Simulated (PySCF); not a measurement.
C2H10O4Si3 (SMILES CO[SiH2]O[SiH2]C(=O)O[SiH3])

The calculation's input:

```
{"job": {"kind": "nmr", "xc": "PBE0", "basis": "pcSseg-1"}, "charge": 0, "multiplicity": 1}
C     -3.951673     0.044966     0.492720
O     -2.802634     0.331207    -0.240254
Si    -1.259590     0.123476     0.185239
O     -0.511052     0.641279    -1.155718
Si     0.802802     0.952644    -2.025932
C      2.313447     0.474330    -0.947010
O      3.475166     0.574705    -1.258473
O      1.958577    -0.000400     0.247178
Si     3.067616    -0.465015     1.393038
H     -4.067877    -1.033794     0.623154
H     -3.913721     0.510003     1.480665
H     -4.809580     0.434361    -0.056388
H     -0.889328     0.983004     1.306471
H     -0.934154    -1.282799     0.407305
H      0.838722     2.386243    -2.300374
H      0.768211     0.112693    -3.219212
H      3.874689    -1.563101     0.871793
H      3.893811     0.683291     1.750093
H      2.136764    -0.867515     2.438243
```

Run with:

```sh
OMP_NUM_THREADS=1 python probes_run.py task.json out
```

Geometry: GFN2-xTB.

Method: PBE0/pcSseg-1, SCF density, gas phase, non-relativistic (PySCF).

Question: What will maps of the electron density and electron localisation function show?

Answer: C–O (1.21 Å): the density is about 3.3 e/Å³ at the midpoint; the ELF peaks at about 0.85 between the atoms; a multiple bond.
Si–O (1.61 Å): ρ is about 1.2 e/Å³ halfway; the ELF peaks at about 0.85 between the atoms; a polar covalent bond.
C–Si (1.92 Å): ρ is about 0.94 e/Å³ halfway; the ELF peaks at about 1 between the atoms, as expected for a shared electron pair.
C–H (1.09 Å): the density is about 2 e/Å³ at the midpoint; the ELF climbs to about 1 towards the hydrogen, as it does in any bond to H; a covalent bond by its length.

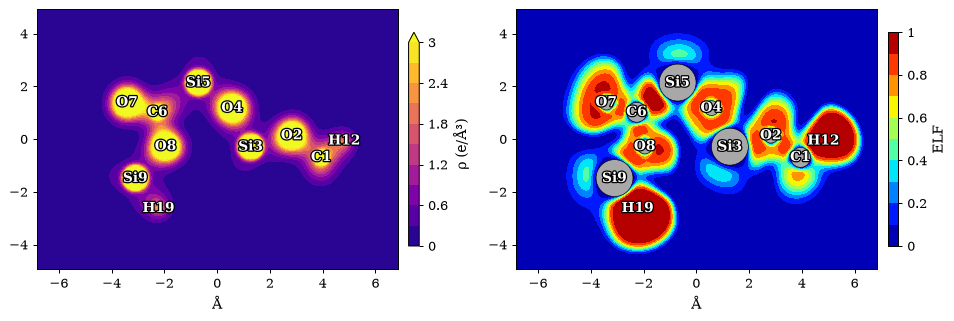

Computed electron density and electron localisation function on the plane of atoms O2, Si3 and O4, in this order. Grey discs cover the atomic cores in the ELF map. 

Timing: the PBE0/pcSseg-1 NMR shielding run behind this (19 atoms in its input) took 2.8 min of wall time on one thread of Intel Xeon at 2.5 GHz, with a peak memory of 0.99 GiB. The host was shared with other jobs.
